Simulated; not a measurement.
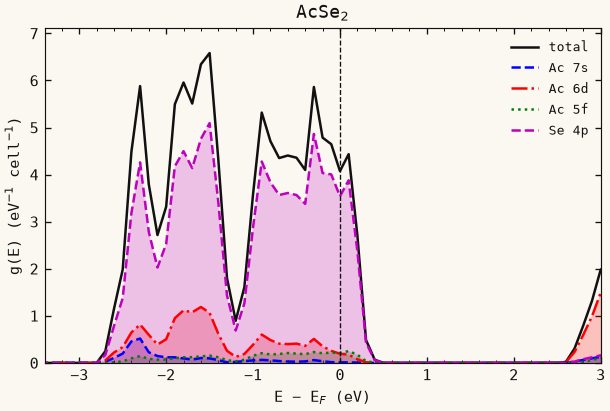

Density of states. Energies are counted from the Fermi level. The partial curves are projected on Löwdin-orthogonalised atomic shells.

System: AcSe₂, space group P-3m1, 3 atoms in the cell, CdI2 type.

```cif
data_structure
_symmetry_space_group_name_H-M 'P-3m1'
_symmetry_Int_Tables_number 164
_cell_length_a 4.7504
_cell_length_b 4.7504
_cell_length_c 5.5020
_cell_angle_alpha 90.000
_cell_angle_beta 90.000
_cell_angle_gamma 120.000
_cell_volume 107.53
loop_
_atom_site_label
_atom_site_type_symbol
_atom_site_symmetry_multiplicity
_atom_site_Wyckoff_symbol
_atom_site_fract_x
_atom_site_fract_y
_atom_site_fract_z
_atom_site_occupancy
Ac1 Ac 1 a 0.00000 0.00000 0.00000 1
Se1 Se 2 d 0.33333 0.66667 0.26469 1
```

Method: DFT PBE, spin-orbit coupling, plane waves, PAW, 8×8×6 k mesh, Gaussian smearing of 0.05 eV.

**What is the density of states at the Fermi level?**

It is a metal. The density of states at the Fermi level isn't well fixed here: it changes fast, and within 0.3 eV it runs from 0.49 to 5.9 per eV and cell.

The structure was built from a prototype or by substitution, so it need not be a known phase.

Time and hardware: a run of the PBE single point with spin-orbit coupling behind this (3 atoms in its input) took 91 s (wall time) on 2 threads of Arm Neoverse V2, with a peak memory of 1.8 GiB. The command was `dft run input.yaml --threads 2 --pin off --max-ram 3072MiB --backend cpu --events-out ev --progress --plain --runs-dir out`. The host was shared, and the program was a development build.
